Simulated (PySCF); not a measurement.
# Geometry relaxation of CH$_{5}$BGeO$_{3}$

- system: CH$_{5}$BGeO$_{3}$, SMILES [CH3][Ge][O]B(O)O
- method: PBE0-D3(BJ)/def2-SVP geometry optimisation, gas phase (PySCF 2.14.0)

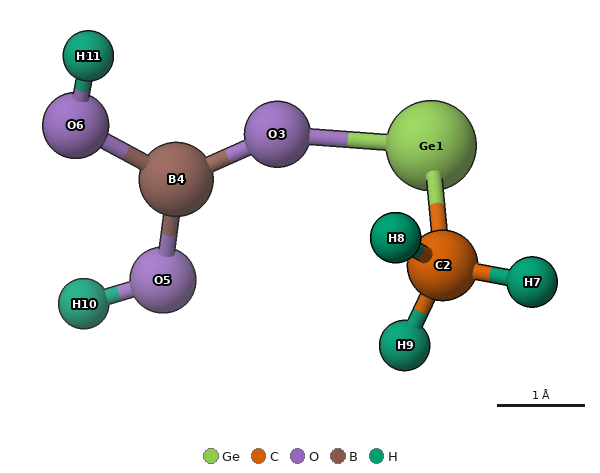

**Figure 1.** The starting structure (ball-and-stick view, seen at a tilt; atoms are numbered from 1 in the order of the input). Sticks mark near contacts.

### Summary

| quantity | value |
| --- | --- |
| outcome | converged |
| total energy | −2367.756428 hartree |
| dipole moment | 0.97 D |
| point group | C1 |
| hardware | 1 CPU thread, shared host |
| wall time | 85 s |
| peak memory | 0.68 GiB |

### Input
```
{"job": {"xc": "PBE0", "basis": "def2-SVP", "d3": "d3bj", "grid": 2, "kind": "geom", "shake": 0.01}, "charge": 0, "multiplicity": 1}
Ge     1.243949     0.662375    -1.409146
C      2.213026    -0.246741     0.117198
O     -0.400339     0.724340    -0.694545
B     -1.438284     0.148123    -0.166853
O     -1.709568    -1.179119    -0.414429
O     -2.379520     0.847105     0.586087
H      3.302034    -0.319318    -0.049078
H      2.069989     0.305136     1.046938
H      1.816634    -1.243295     0.265560
H     -2.522433    -1.487311     0.003293
H     -2.162802     1.760204     0.725274
```

The first line tells a small driver script what to run in PySCF; the rest is the geometry in Å.

Command:
```bash
OMP_NUM_THREADS=1 python <driver script> task.json out
```

### Output
```
step   0  E = -2367.74908619  max force = 0.058726
step   1  E = -2367.75433672  max force = 0.006401
step   2  E = -2367.75497328  max force = 0.004450
step   3  E = -2367.75568026  max force = 0.006193
step   4  E = -2367.75595192  max force = 0.002349
step   5  E = -2367.75620596  max force = 0.002474
step   6  E = -2367.75634910  max force = 0.001966
step   7  E = -2367.75638683  max force = 0.001097
step   8  E = -2367.75642007  max force = 0.000521
step   9  E = -2367.75642770  max force = 0.000372
optimisation converged
```

### Trajectory as extended XYZ (Å, eV, eV/Å), 10 frames, from step=0 to step=9
```
11
Properties=species:S:1:pos:R:3:forces:R:3 step=0 energy=-64429.73438
Ge    1.2439    0.6624   -1.4091    0.3689  -0.1513   0.1071
C     2.2130   -0.2467    0.1172    0.2299   0.5976  -0.5560
O    -0.4003    0.7243   -0.6946    2.2301   1.1843  -0.8296
B    -1.4383    0.1481   -0.1668   -3.0198  -1.0539   1.1632
O    -1.7096   -1.1791   -0.4144    0.1761   0.0464   0.1077
O    -2.3795    0.8471    0.5861    0.2289  -1.0347  -0.2470
H     3.3020   -0.3193   -0.0491   -0.1258   0.0064  -0.1655
H     2.0700    0.3051    1.0469   -0.1943   0.2455   0.3702
H     1.8166   -1.2433    0.2656   -0.3198  -0.6746   0.0884
H    -2.5224   -1.4873    0.0033    0.1512   0.2309  -0.0306
H    -2.1628    1.7602    0.7253    0.2745   0.6033  -0.0079
11
Properties=species:S:1:pos:R:3:forces:R:3 step=1 energy=-64429.87726
Ge    1.2803    0.6926   -1.4355    0.0241  -0.1153   0.1669
C     2.1214   -0.2573    0.1098    0.1144   0.0629  -0.0833
O    -0.3607    0.8071   -0.7175    0.1051   0.3292  -0.0736
B    -1.4105    0.1648   -0.1585   -0.0731  -0.2281  -0.1629
O    -1.5781   -1.1707   -0.3935    0.0724  -0.0887   0.0400
O    -2.3409    0.8188    0.5970   -0.1128   0.0540   0.1871
H     3.2056   -0.3882   -0.0258    0.0178  -0.0350  -0.0271
H     1.9578    0.3095    1.0410   -0.0734   0.0438   0.0091
H     1.6558   -1.2471    0.2433   -0.0743  -0.0391  -0.0233
H    -2.3652   -1.5082    0.0428   -0.0397   0.0082   0.0183
H    -2.1328    1.7503    0.7071    0.0394   0.0082  -0.0513
11
Properties=species:S:1:pos:R:3:forces:R:3 step=2 energy=-64429.89458
Ge    1.3032    0.7925   -1.3876    0.0499  -0.0854   0.0580
C     2.0839   -0.2847    0.0934    0.0986  -0.0267  -0.0108
O    -0.3572    0.8763   -0.7117   -0.1283   0.2222  -0.1531
B    -1.3863    0.1867   -0.1624    0.0782  -0.1898   0.2288
O    -1.4568   -1.1721   -0.3004    0.0483   0.0254  -0.0786
O    -2.3613    0.8197    0.5602   -0.0769   0.0075   0.0019
H     3.1683   -0.4370   -0.0236   -0.0179  -0.0078   0.0038
H     1.8961    0.2173    1.0581   -0.0214   0.0042  -0.0094
H     1.5832   -1.2676    0.1332   -0.0400   0.0167  -0.0075
H    -2.2332   -1.5266    0.1431   -0.0110   0.0149  -0.0012
H    -2.2072    1.7671    0.6079    0.0205   0.0189  -0.0319
11
Properties=species:S:1:pos:R:3:forces:R:3 step=3 energy=-64429.91382
Ge    1.3378    0.9394   -1.2925    0.0772  -0.0261  -0.0356
C     2.0106   -0.3415    0.0609    0.0360  -0.1411   0.0172
O    -0.3535    1.0026   -0.6871   -0.3185   0.2425  -0.1042
B    -1.3244    0.2367   -0.1206    0.1567  -0.0594   0.2193
O    -1.2040   -1.1260   -0.1317   -0.1657   0.0455   0.0002
O    -2.4152    0.8079    0.4881    0.1650  -0.1194  -0.1604
H     3.0874   -0.5517   -0.0360   -0.0378   0.0336   0.0381
H     1.7938    0.0567    1.0683    0.0500  -0.0460  -0.0190
H     1.4380   -1.2817   -0.0459    0.0287   0.0733   0.0427
H    -1.9621   -1.5366    0.2966    0.0199  -0.0307  -0.0120
H    -2.3757    1.7656    0.4102   -0.0117   0.0277   0.0138
11
Properties=species:S:1:pos:R:3:forces:R:3 step=4 energy=-64429.92121
Ge    1.3473    0.9943   -1.2488    0.1004  -0.0030  -0.0350
C     1.9922   -0.3590    0.0514   -0.0847  -0.0789  -0.0125
O    -0.3643    1.0602   -0.6837   -0.1206  -0.0415  -0.0376
B    -1.2912    0.2482   -0.1015   -0.1208   0.0019   0.0872
O    -1.1403   -1.1113   -0.0703    0.0310   0.0756  -0.0408
O    -2.4218    0.7899    0.4546    0.0871  -0.0108  -0.0530
H     3.0632   -0.5909   -0.0465   -0.0126   0.0421   0.0145
H     1.7753    0.0000    1.0729    0.0580  -0.0385   0.0056
H     1.3913   -1.2743   -0.0977    0.0521   0.0269   0.0505
H    -1.8992   -1.5298    0.3497    0.0401   0.0237  -0.0172
H    -2.4198    1.7443    0.3301   -0.0300   0.0024   0.0383
11
Properties=species:S:1:pos:R:3:forces:R:3 step=5 energy=-64429.92812
Ge    1.3286    0.9410   -1.2923    0.0334  -0.0252   0.0215
C     2.0009   -0.3524    0.0637   -0.1272   0.0044  -0.0102
O    -0.3815    1.0472   -0.7144   -0.0091   0.0127  -0.0316
B    -1.3089    0.2476   -0.1173    0.0142   0.0040   0.0081
O    -1.1726   -1.1122   -0.1309    0.0023  -0.0043  -0.0106
O    -2.4093    0.7922    0.4886    0.0281   0.0196  -0.0109
H     3.0702   -0.5818   -0.0485    0.0167   0.0199  -0.0181
H     1.8168    0.0526    1.0736    0.0281   0.0052   0.0204
H     1.4042   -1.2766   -0.0185    0.0164  -0.0169   0.0096
H    -1.9191   -1.5368    0.3034    0.0113  -0.0033   0.0017
H    -2.3965    1.7508    0.4029   -0.0143  -0.0161   0.0201
11
Properties=species:S:1:pos:R:3:forces:R:3 step=6 energy=-64429.93202
Ge    1.3164    0.8973   -1.3356    0.0012  -0.0240   0.0507
C     1.9693   -0.3487    0.0746   -0.0497   0.0291   0.0027
O    -0.3930    1.0529   -0.7610   -0.0074   0.0499  -0.0249
B    -1.3005    0.2516   -0.1365    0.1011   0.0169  -0.0363
O    -1.1594   -1.1067   -0.1827   -0.0473  -0.0547   0.0052
O    -2.3710    0.7845    0.5266   -0.0249   0.0149   0.0232
H     3.0337   -0.5956   -0.0456    0.0273  -0.0117  -0.0184
H     1.8187    0.1047    1.0697    0.0024   0.0296   0.0041
H     1.3602   -1.2669    0.0496    0.0048  -0.0219  -0.0162
H    -1.8799   -1.5467    0.2782   -0.0105  -0.0120   0.0116
H    -2.3618    1.7452    0.4731    0.0030  -0.0161  -0.0016
11
Properties=species:S:1:pos:R:3:forces:R:3 step=7 energy=-64429.93304
Ge    1.3038    0.8388   -1.3771   -0.0171   0.0167   0.0163
C     1.9661   -0.3303    0.0904    0.0180   0.0170   0.0256
O    -0.3986    1.0316   -0.7934    0.0096  -0.0059  -0.0089
B    -1.3045    0.2382   -0.1571    0.0320   0.0139  -0.0391
O    -1.2180   -1.1226   -0.2560    0.0331  -0.0211  -0.0086
O    -2.3287    0.7804    0.5683   -0.0479   0.0040   0.0564
H     3.0285   -0.5846   -0.0411   -0.0021  -0.0294  -0.0025
H     1.8450    0.1818    1.0613   -0.0145   0.0219  -0.0166
H     1.3591   -1.2491    0.1313   -0.0107  -0.0225  -0.0162
H    -1.9302   -1.5541    0.2254   -0.0122   0.0037   0.0097
H    -2.2898    1.7413    0.5584    0.0118   0.0018  -0.0161
11
Properties=species:S:1:pos:R:3:forces:R:3 step=8 energy=-64429.93395
Ge    1.3089    0.8587   -1.3660    0.0006   0.0182   0.0021
C     1.9541   -0.3370    0.0871    0.0117  -0.0058   0.0099
O    -0.3995    1.0457   -0.7966   -0.0042  -0.0268  -0.0037
B    -1.2949    0.2435   -0.1555    0.0096   0.0159  -0.0037
O    -1.1872   -1.1173   -0.2374    0.0065  -0.0040  -0.0099
O    -2.3293    0.7778    0.5631   -0.0124  -0.0052   0.0184
H     3.0153   -0.5998   -0.0391   -0.0063  -0.0079   0.0011
H     1.8262    0.1642    1.0628   -0.0040   0.0089  -0.0077
H     1.3385   -1.2512    0.1075   -0.0009  -0.0022  -0.0041
H    -1.8951   -1.5520    0.2479   -0.0046   0.0032   0.0030
H    -2.3042    1.7390    0.5365    0.0040   0.0057  -0.0055
11
Properties=species:S:1:pos:R:3:forces:R:3 step=9 energy=-64429.93416
Ge    1.3097    0.8579   -1.3689    0.0013   0.0139   0.0040
C     1.9508   -0.3359    0.0878    0.0082  -0.0111  -0.0027
O    -0.3994    1.0436   -0.8015   -0.0071  -0.0191  -0.0076
B    -1.2932    0.2422   -0.1573    0.0029   0.0086   0.0075
O    -1.1885   -1.1188   -0.2426   -0.0028   0.0020  -0.0042
O    -2.3223    0.7771    0.5693    0.0024  -0.0037   0.0024
H     3.0110   -0.6035   -0.0358   -0.0031  -0.0018   0.0037
H     1.8222    0.1708    1.0605   -0.0005   0.0031  -0.0028
H     1.3321   -1.2482    0.1098   -0.0010   0.0042   0.0009
H    -1.8947   -1.5520    0.2467   -0.0007   0.0009  -0.0005
H    -2.2951    1.7383    0.5422    0.0005   0.0032  -0.0008
```

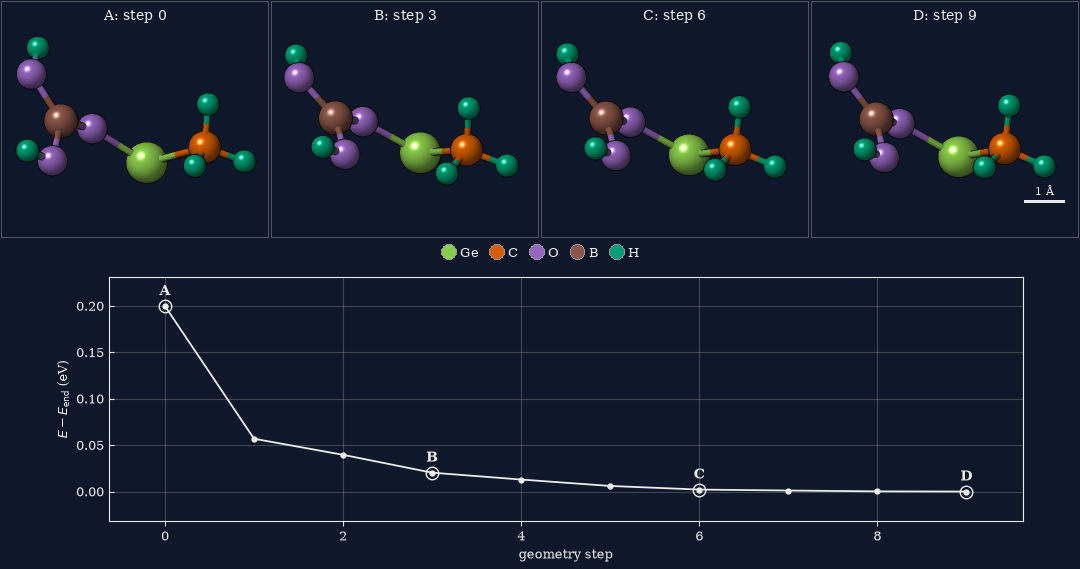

**Figure 2.** Frames of the relaxation (ball-and-stick view, seen at a tilt) above the curves, on which the letters mark them (steps are counted from 0).

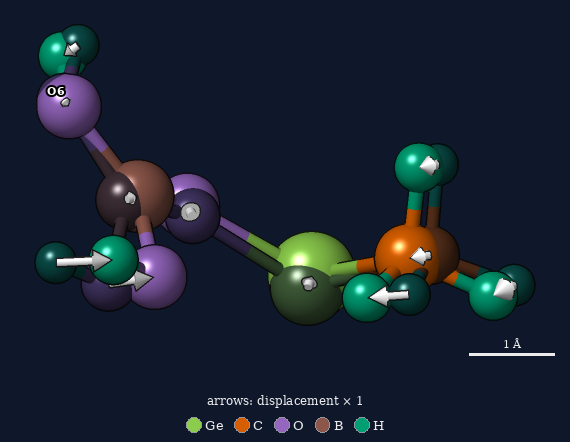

**Figure 3.** Start (faint) and end (solid) with the displacements as white arrows, at true length (ball-and-stick view, seen at a tilt). The two geometries are laid on each other by the best rigid fit. The atom that moves furthest after the best rigid fit is H10 (0.68 Å). By element the largest moves are H 0.68 Å, O 0.56 Å, C 0.28 Å, Ge 0.21 Å, B 0.17 Å. Among the contacts that change: O3–B4 1.299 → 1.362 Å, Ge1–C2 2.024 → 1.989 Å, B4–O6 1.393 → 1.369 Å, C2–H9 1.083 → 1.102 Å. Among the angles that change: Ge1–O3–B4 151.5° → 135.0°, B4–O6–H11 114.1° → 110.8°, B4–O5–H10 113.3° → 111.1°. The energy falls by 0.200 eV in 9 geometry steps. Largest force component: 3 eV/Å at the start, 0.019 eV/Å at the end. (Atoms are counted from 1 in the order of the input.)

Hardware used: one thread of Arm Neoverse V1. The machine was shared with other jobs.
